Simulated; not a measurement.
## Si4H9: single-point calculation

The run: single-point calculation of Si4H9, multiplicity 2. Method and program: B3LYP/def2-SVP, UKS.

The geometry was optimised with PBE0/def2-SVP.

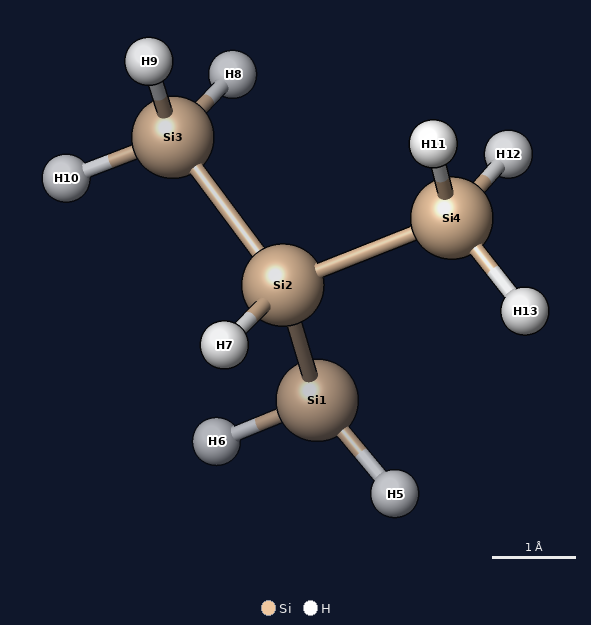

Figure 1. The structure (ball-and-stick view, seen at a tilt; atoms are numbered from 1 in the order of the input).

### Input
```yaml
crystal:
  periodic: [false, false, false]
  atoms:
    - {symbol: Si, position_ang: [-1.610267, 0.442700, -1.407932]}
    - {symbol: Si, position_ang: [-0.451254, -0.039927, 0.558196]}
    - {symbol: Si, position_ang: [1.121243, 1.662044, 0.940914]}
    - {symbol: Si, position_ang: [0.654536, -2.094980, 0.293822]}
    - {symbol: H, position_ang: [-2.571722, -0.616099, -1.849345]}
    - {symbol: H, position_ang: [-2.267430, 1.787124, -1.438772]}
    - {symbol: H, position_ang: [-1.374112, -0.129021, 1.741171]}
    - {symbol: H, position_ang: [2.080092, 1.718410, -0.205303]}
    - {symbol: H, position_ang: [1.886176, 1.388804, 2.196722]}
    - {symbol: H, position_ang: [0.443316, 2.988984, 1.068089]}
    - {symbol: H, position_ang: [1.409468, -2.441685, 1.537493]}
    - {symbol: H, position_ang: [1.619445, -1.996187, -0.844408]}
    - {symbol: H, position_ang: [-0.323852, -3.188007, 0.002954]}
basis:
  gaussian:
    orbitals: def2-SVP
hamiltonian:
  xc: {name: B3LYP}
magnetization:
  spin_polarized: true
  initial_magnetization: 1
```

Run on 8 threads of Arm Neoverse V2, 24 GiB of memory available, shared host.

Command:
```bash
dft run job.yaml --threads 8 --pin off --max-ram 17400MiB --events-out events.jsonl --progress --plain --runs-dir runs
```

### Output
```
Functional definition: B3LYP
  name "B3LYP"
  parameter a0 = 0.2
  parameter ax = 0.72
  parameter ac = 0.81
  exchange = (1 - a0 - ax)*slater_x + ax*b88_x + a0*exact_x
  correlation = (1 - ac)*vwn_rpa_c + ac*lyp_c
1135 factors; integrals over basis functions are off by at most 1.2e-3 eV
mean field evaluation 1: about -31647.1096 eV, gradient 9.4e0 eV
mean field evaluation 2: about -31647.8085 eV, gradient 3.4e0 eV
mean field evaluation 4: about -31647.9076 eV, gradient 2.7e-1 eV
mean field evaluation 8: about -31647.9349 eV, gradient 8.1e-3 eV
mean field evaluation 16: about -31647.9349 eV, gradient 3.2e-5 eV
mean field -31647.93485631 eV, -1163.0401542287 hartree, gradient 3.2e-5 eV, S^2 0.752611; 0 other end points of the search recorded, 0 dependent functions left out
reference -31647.93518130 eV, -1163.0401661718 hartree; 33, 32 occupied and 84, 85 virtual orbitals, 1135 factors
Total energy: -31647.93518130 eV, -1163.0401661718 hartree
```

### Key numbers

```csv
quantity,value
outcome,converged
total energy,−1163.040166 hartree
basis functions,117
⟨S²⟩,0.753
SCF solution under orbital rotations,stable
wall time,1.5 s (CPU time 10 s)
peak memory,0.36 GiB
```
